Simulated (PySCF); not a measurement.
C4H11NOSi

Input

```
{"job": {"kind": "uv", "xc": "PBE0", "basis": "def2-SVPD", "nstates": 8, "ntriplets": 3}, "charge": 0, "multiplicity": 1}
C     -3.179624     0.399903     0.762542
C     -2.199616     0.513591    -0.115963
C     -0.856305     1.069224     0.172462
Si     0.436210    -0.317215     0.241605
N      0.448435    -1.125052    -1.286304
O      1.842342     0.459945     0.472405
C      3.122482    -0.088735     0.505875
H     -3.066593     0.740599     1.778746
H     -4.133780    -0.029380     0.507467
H     -2.344804     0.162956    -1.130132
H     -0.869919     1.602153     1.121204
H     -0.577291     1.778021    -0.606636
H      0.185196    -1.227724     1.373706
H      1.197081    -1.765354    -1.498939
H     -0.417737    -1.484637    -1.651261
H      3.821666     0.699277     0.788333
H      3.400758    -0.480070    -0.475684
H      3.182740    -0.901186     1.234639
```

Run with:

```sh
OMP_NUM_THREADS=1 python probes_run.py task.json out
```

Geometry: GFN2-xTB.

Computed with PBE0/def2-SVPD, SCF density, gas phase in PySCF.

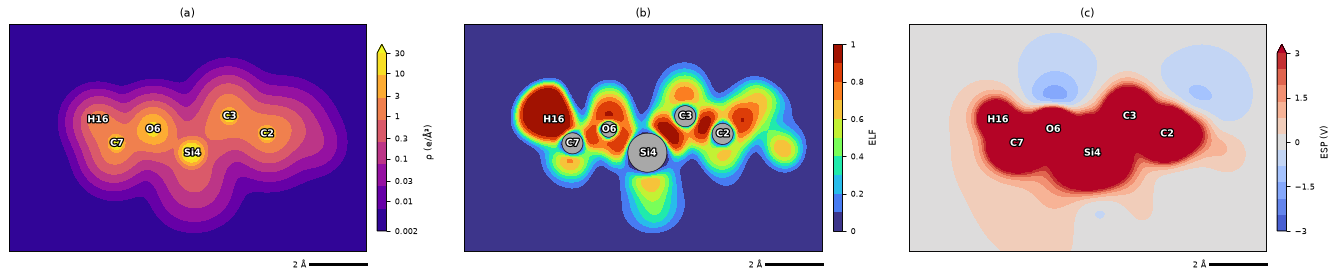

Figure 1. (a) total electron density; (b) ELF; (c) electrostatic potential on the plane of atoms O6, C7 and H16. Grey discs cover the atomic cores in the ELF map.

### Describe what can be read from this map.

- The plane passes through C, Si, O and H nuclei.
- C–O (1.39 Å): ρ at the midpoint is about 2.1 e/Å³, with its minimum of 1.7 e/Å³ about 0.5 Å from C; the ELF peaks at about 0.90 between the atoms (a shared but strongly polarised pair).
- Si–O (1.62 Å): the density is about 1.2 e/Å³ at the midpoint; the ELF peaks at about 0.85 between the atoms, as expected for a polar covalent bond.
- C–Si (1.90 Å): ρ at the midpoint is about 0.95 e/Å³; the ELF peaks at about 0.95 between the atoms; a shared electron pair.
- C–C (1.48 Å): ρ at the midpoint is about 1.8 e/Å³; the ELF peaks at about 0.95 between the atoms, as expected for a covalent bond.
- The ELF also peaks beside O6, away from the bonds: lone-pair regions.
- In this plane, outside the dense part of the molecule, the potential is most negative (−1.7 V) near O6.

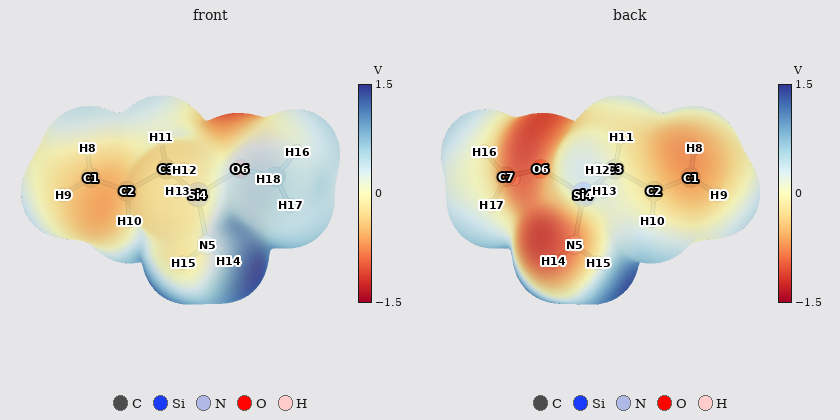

Figure 2. The molecular electrostatic potential painted on the density surface at 0.001 e/bohr³, seen from the front and from behind; red is negative and blue positive.

### Which sites attract a positive test charge, and which a negative one?

A positive charge is drawn to the negative regions and a negative charge to the positive ones. The most negative region (about −1.1 V, or −25 kcal/mol for a unit charge) lies over N5 and O6, the most positive (about +1.4 V, or +32 kcal/mol for a unit charge) over H14 and H15.

### How polar is the molecule by this calculation?

Its dipole moment is 1.75 D.

Timing: the TDDFT PBE0/def2-SVPD run behind this (18 atoms in its input) took 1.8 min on one thread of Arm Neoverse N1, with a peak memory of 1 GiB. The host was shared with other jobs, which can slow a run.
